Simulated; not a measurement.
C2H3FGa (SMILES C=[CH][Ga+][F]) (charge +1)

Input file:

```
crystal:
  periodic: [false, false, false]
  atoms:
    - {symbol: C, position_ang: [0.581308, -0.900729, -0.018268]}
    - {symbol: C, position_ang: [0.138386, -1.200728, -1.239025]}
    - {symbol: F, position_ang: [-1.531184, 0.844630, 2.331025]}
    - {symbol: Ga, position_ang: [-0.528808, 0.020843, 1.227803]}
    - {symbol: H, position_ang: [0.801577, -1.727207, -1.921861]}
    - {symbol: H, position_ang: [-0.847544, -0.960438, -1.619631]}
    - {symbol: H, position_ang: [1.568185, -1.141110, 0.362917]}
basis:
  gaussian: {orbitals: def2-TZVPD}
total_charge: 1
hamiltonian: {xc: {name: PBE0}}
output: {forces: true, orbitals: {seedname: orbitals}}
```

Run with:

```sh
dft run input.yaml --threads 2 --pin off --max-ram 4350MiB --events-out events.jsonl --progress --plain --runs-dir runs
```

Geometry: B3LYP-D3(BJ)/6-311G**.

Theory: isolated molecule in a Gaussian basis; Kohn-Sham density functional theory, functional PBE0.

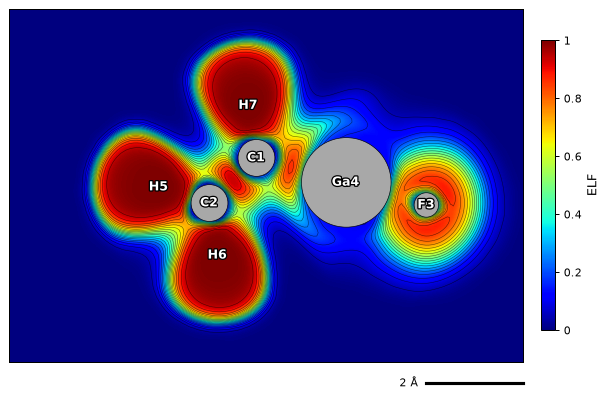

Figure 1. ELF on the molecular plane. Grey discs cover the atomic cores.

### Describe what can be read from this map.

The plane passes through C, F, Ga and H nuclei. C–C (1.33 Å): the ELF peaks at about 0.95 between the atoms; a short, multiple covalent bond. Ga–F (1.70 Å): the ELF peaks at about 0.80 in the valence shell of F, 0.5 Å from its nucleus, and is about 0.20 at the midpoint. C–Ga (1.91 Å): the ELF peaks at about 0.85 between the atoms, as expected for a shared electron pair. C–H (1.08 Å): the ELF climbs to about 1 towards the hydrogen, as it does in any bond to H; an ordinary covalent bond to hydrogen. The ELF also peaks beside F3, away from the bonds: lone-pair regions.

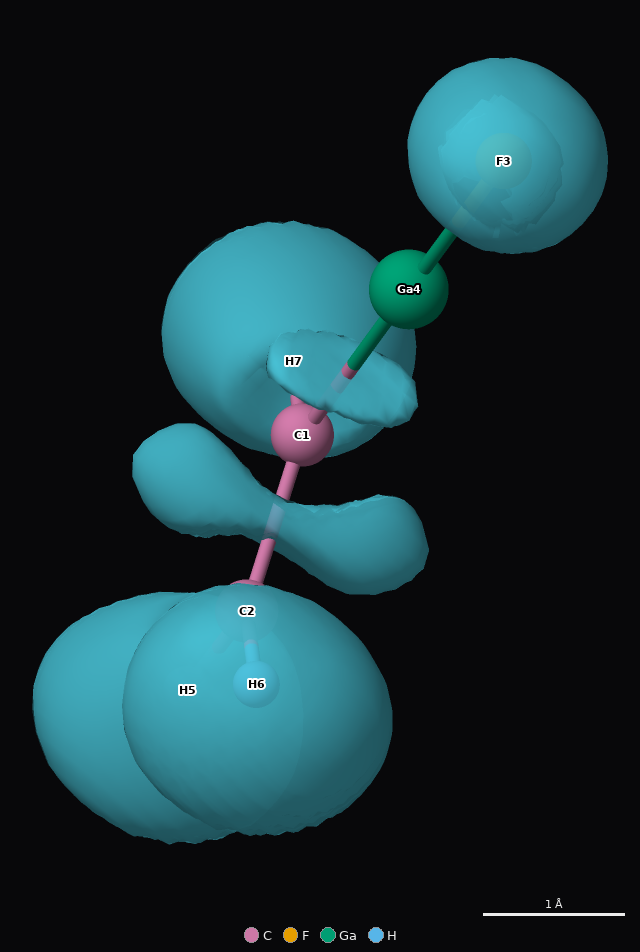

Figure 2. Isosurface of the ELF at 0.8 (cyan), seen at an oblique angle. Core shells and regions of very low density are left out.

### Describe the localisation domains.

The ELF exceeds this value in one region between bonded C–C atoms (shared pairs), three regions around hydrogen nuclei, one lobe of the valence shell of C pointing towards Ga (polar bonds) and one region wrapped around F (its valence shell).

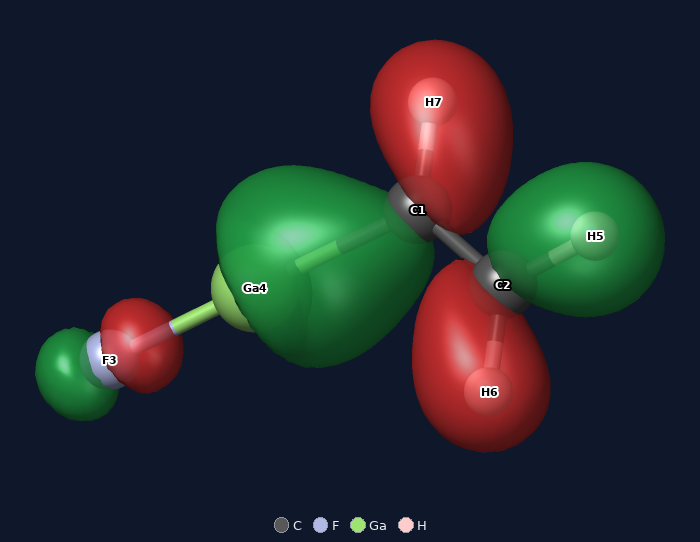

Figure 3. The HOMO−1 at ±0.15 Å⁻³ᐟ² (green and red are the two phases), seen at a tilt.

### Describe this orbital and give its energy.

Its weight (Hirshfeld) is mainly on C1 (about 25 %), Ga4 (about 20 %), C2 (about 20 %), H5 (about 10 %), H7 (about 10 %) and H6 (about 10 %); it is symmetric in the molecular plane (an in-plane orbital: σ, lone-pair or in-plane π type). Its energy is −15.59 eV.

The run behind this (7 atoms in its input) took 2.9 s of wall time on 2 threads of Intel Xeon 6975P-C (Granite Rapids). The host was shared, so the time is rough. The program was a development build.
